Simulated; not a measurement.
# C5H16N2Si: molecular dynamics, part 3 of 3

Aim: follow the molecule's vibrations and see whether its bonds hold. The start is relaxed first. Runs: 100 steps of 0.5 fs under a Langevin thermostat at 400 K; 100 steps of 0.25 fs at constant energy, with velocities drawn for 2000 K; 100 steps of 0.5 fs under a Langevin thermostat at 300 K. SMILES of the start: CN(C)[SiH](C)N(C)C.

RKS PBE-D4/6-31G. Earlier steps stand in the parts before.

### 14 Frames and traces

The trajectory, every 6 steps (energies from step 0):

```tsv
time (fs)	T (K)	potential energy change (meV/atom)
0.0	288	0.0
3.0	194	11.6
6.0	132	19.5
9.0	128	20.1
12.0	150	17.1
15.0	213	8.3
18.0	159	14.3
21.0	132	17.8
24.0	128	18.9
27.0	112	21.0
30.0	160	14.8
33.0	141	17.3
36.0	114	19.8
39.0	115	18.9
42.0	125	17.7
45.0	169	11.6
48.0	144	15.0
50.0	119	18.9
```

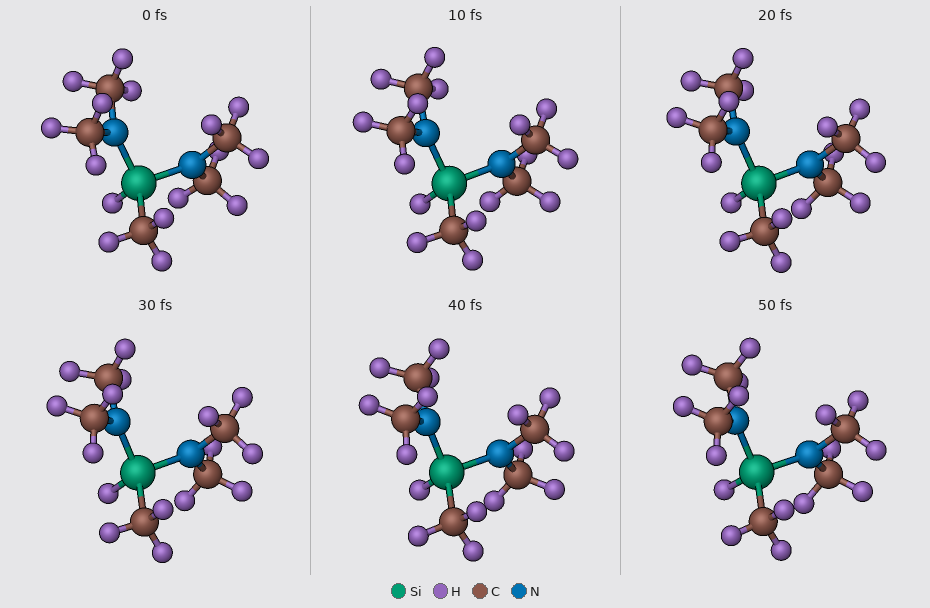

The system at six times, viewed from a free direction. Sticks join atoms within a bonding distance in each frame.

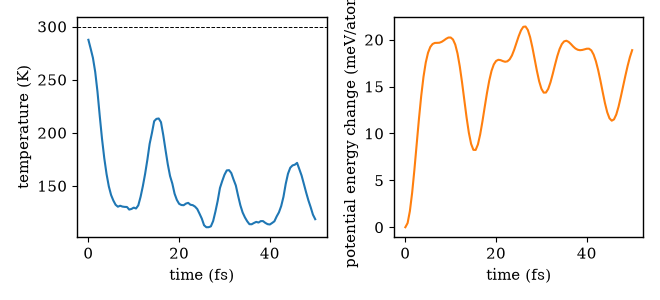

Time series of the run, each on its own scale. The dashed line is the set temperature.

### 15 Snapshots as a file

Extended XYZ, with forces in eV/Å:

```xyz
24
time_fs=12.5 T=161 dE=0.3706
Si   -0.097   -0.047    0.068   -0.166    0.930   -0.126
H    -0.349   -0.117    1.565   -0.066   -0.060    0.115
C     1.779   -0.016   -0.193    0.467    0.835    0.307
H     2.212   -0.931    0.192    0.219   -0.618    0.549
H     2.092   -0.006   -1.247   -0.096    0.456   -0.111
H     2.222    0.846    0.398   -0.229   -0.662   -0.718
N    -0.744    1.395   -0.794   -0.704    0.667   -0.099
C    -2.203    1.687   -0.842   -0.506   -0.932    0.774
H    -2.773    0.784   -0.508    0.348    0.250    0.057
H    -2.555    2.544   -0.175    0.586   -0.464   -0.538
H    -2.587    1.852   -1.868    0.337    0.333   -0.119
C    -0.003    2.594   -1.260    0.131   -0.546    1.413
H    -0.245    2.757   -2.296   -0.224    0.437   -0.956
H    -0.358    3.466   -0.635    0.556   -0.179   -0.504
H     1.101    2.464   -1.192   -0.394    0.065    0.194
N    -1.010   -1.412   -0.573    0.486   -0.092    0.048
C    -1.395   -2.555    0.226    0.769   -0.480   -0.856
H    -1.168   -2.352    1.250    0.236    0.012    1.217
H    -2.436   -2.820    0.150   -1.211    0.054   -0.177
H    -0.855   -3.465   -0.115    0.208   -0.058    0.257
C    -1.072   -1.610   -2.002   -1.625    0.285   -0.686
H    -2.155   -1.848   -2.234    0.638   -0.021   -0.305
H    -0.850   -0.653   -2.513    0.078   -0.161   -0.004
H    -0.449   -2.421   -2.434    0.163   -0.049    0.269
24
time_fs=25.0 T=119 dE=0.4892
Si   -0.110   -0.024    0.077   -0.139    0.620    0.387
H    -0.383   -0.104    1.631    0.099    0.088   -0.626
C     1.799   -0.064   -0.178   -0.263    2.262    0.479
H     2.194   -0.956    0.293    0.419   -0.546   -0.168
H     2.061    0.121   -1.231    0.129   -0.659   -0.096
H     2.243    0.845    0.357   -0.385   -0.890   -0.227
N    -0.770    1.416   -0.829    0.761   -1.016    0.552
C    -2.198    1.682   -0.854    0.259    0.940    0.448
H    -2.770    0.865   -0.379   -0.069    0.226   -0.373
H    -2.326    2.662   -0.317   -0.568   -0.409    0.184
H    -2.475    1.925   -1.891   -0.585   -0.462   -0.266
C    -0.033    2.550   -1.325    0.908    1.258    0.463
H    -0.212    2.765   -2.390    0.069   -0.379   -0.514
H    -0.344    3.533   -0.854   -0.100   -0.497    0.244
H     1.065    2.516   -1.135   -0.398   -0.403   -0.227
N    -1.031   -1.415   -0.528   -0.196    0.016   -0.746
C    -1.371   -2.599    0.265    0.406   -0.137   -1.072
H    -1.035   -2.508    1.284    0.081    0.380    0.901
H    -2.460   -2.740    0.242   -0.209   -0.455    0.052
H    -0.825   -3.504   -0.124   -0.504    0.208   -0.016
C    -1.113   -1.590   -2.012   -0.174    0.042    0.659
H    -2.132   -1.906   -2.396    0.619    0.381    0.479
H    -0.800   -0.627   -2.470   -0.294   -0.286   -0.068
H    -0.390   -2.372   -2.285    0.134   -0.282   -0.449
24
time_fs=37.5 T=115 dE=0.4573
Si   -0.124    0.027    0.090    0.176   -1.283   -0.626
H    -0.401   -0.050    1.535   -0.209    0.066    0.904
C     1.785   -0.032   -0.144    0.368    0.029    0.002
H     2.227   -0.981    0.204   -0.308   -0.072    0.527
H     2.068   -0.068   -1.211   -0.067    0.639   -0.079
H     2.292    0.800    0.416   -0.208   -0.385   -0.553
N    -0.750    1.389   -0.821   -0.693    1.751   -0.518
C    -2.182    1.724   -0.855   -0.481   -0.695   -0.477
H    -2.821    0.975   -0.384    0.098   -0.485    0.463
H    -2.391    2.684   -0.356   -0.005    0.274   -0.064
H    -2.579    1.739   -1.903    0.328    0.384    0.166
C    -0.006    2.563   -1.381    0.576   -1.908   -0.283
H    -0.108    2.582   -2.506   -0.192    0.311    0.670
H    -0.363    3.487   -0.905    0.117    0.286   -0.115
H     1.060    2.372   -1.177    0.099    0.459    0.022
N    -1.062   -1.419   -0.528    0.556    0.344    0.681
C    -1.340   -2.620    0.289   -1.283   -0.289   -0.272
H    -1.001   -2.526    1.346    0.136    0.099   -0.485
H    -2.460   -2.843    0.349    0.671    0.419   -0.048
H    -0.949   -3.566   -0.173    0.419    0.444    0.228
C    -1.118   -1.585   -1.969    0.259   -0.193   -0.652
H    -2.108   -1.858   -2.366   -0.340   -0.256    0.219
H    -0.868   -0.647   -2.493    0.073    0.214    0.261
H    -0.388   -2.341   -2.340   -0.092   -0.151    0.029
24
time_fs=50.0 T=119 dE=0.4531
Si   -0.137    0.035    0.099   -0.451    0.530    0.672
H    -0.478    0.052    1.666    0.213   -0.081   -0.910
C     1.774   -0.021   -0.134   -0.332   -0.928   -0.001
H     2.076   -0.995    0.342    0.082    0.523   -0.519
H     2.043    0.016   -1.202   -0.023   -0.382   -0.053
H     2.343    0.771    0.336    0.107    0.582    0.559
N    -0.774    1.460   -0.833    0.162   -1.385    1.093
C    -2.226    1.718   -0.861    0.820   -0.142   -1.315
H    -2.726    0.948   -0.281   -0.398   -0.365    0.073
H    -2.466    2.697   -0.456   -0.130    0.668    0.398
H    -2.587    1.718   -1.933   -0.030   -0.165    0.613
C     0.068    2.472   -1.407   -0.469    0.688   -1.645
H    -0.108    2.559   -2.534    0.435   -0.297    0.598
H    -0.251    3.452   -1.061   -0.083    0.845    0.512
H     1.146    2.403   -1.209   -0.064   -0.453    0.045
N    -1.048   -1.401   -0.491    0.294   -0.666   -0.880
C    -1.361   -2.626    0.273    0.534    0.852    1.322
H    -0.884   -2.487    1.292   -0.643   -0.282   -0.518
H    -2.469   -2.814    0.421    0.749    0.077   -0.328
H    -0.851   -3.505   -0.169   -0.262   -0.109   -0.099
C    -1.125   -1.602   -1.974    0.289    0.422    0.906
H    -2.146   -1.903   -2.186   -0.609   -0.152   -0.521
H    -0.919   -0.610   -2.405   -0.070   -0.115   -0.422
H    -0.431   -2.376   -2.405   -0.121    0.336    0.419
```

Reading of run 3. Against a set 300 K the second half averages 134 K with a spread of 20 K; 17 meV/atom has gone into potential energy, and a thermostat that acts over some 1000 fs has not made it up in 50 fs. No bond forms or breaks.

### 16 Summary of results

What follows sums up all 3 parts.

```
                                 quantity                                    value
                  relaxation of the start                 17 moves, 0.484 eV lower
                            run 1: length                      100 steps of 0.5 fs
  run 1: temperature, first and last step                            383 and 226 K
          run 1: temperature, second half            mean 248 K, from 162 to 356 K
     run 1: potential energy, second half  +32 meV/atom from this run's first step
            run 1: bonds formed or broken                                        0
                            run 2: length                     100 steps of 0.25 fs
  run 2: temperature, first and last step                          2000 and 1153 K
          run 2: temperature, second half         mean 1208 K, from 1013 to 1539 K
     run 2: potential energy, second half  +94 meV/atom from this run's first step
run 2: largest change of the total energy                            0.26 meV/atom
            run 2: bonds formed or broken                                        0
                            run 3: length                      100 steps of 0.5 fs
  run 3: temperature, first and last step                            288 and 119 K
          run 3: temperature, second half            mean 134 K, from 111 to 172 K
     run 3: potential energy, second half  +17 meV/atom from this run's first step
            run 3: bonds formed or broken                                        0
```

**Reading.** Mean temperatures of the second halves: 248 K, 1208 K, 134 K. No bond formed or broke in any run. A run of 50 fs with 24 atoms shows the motion but fixes no equilibrium value. The nuclei move classically, without zero-point motion, which matters most for hydrogen. In so small a basis the energies are only a sketch.

Wall-clock times with 24 atoms in the input: PBE-D4/6-31G relaxation, 1.8 min; PBE-D4/6-31G dynamics (3 runs), 8.1 to 9 min each. They ran on 2 threads of Arm Neoverse V2. Launch command: `dft run input.yaml --threads 2 --pin off --max-ram 3072MiB --backend cpu --events-out ev --progress --plain --runs-dir out`. Each time covers all that its run computed. The hosts were shared, so the times are rough. The program was a development build.
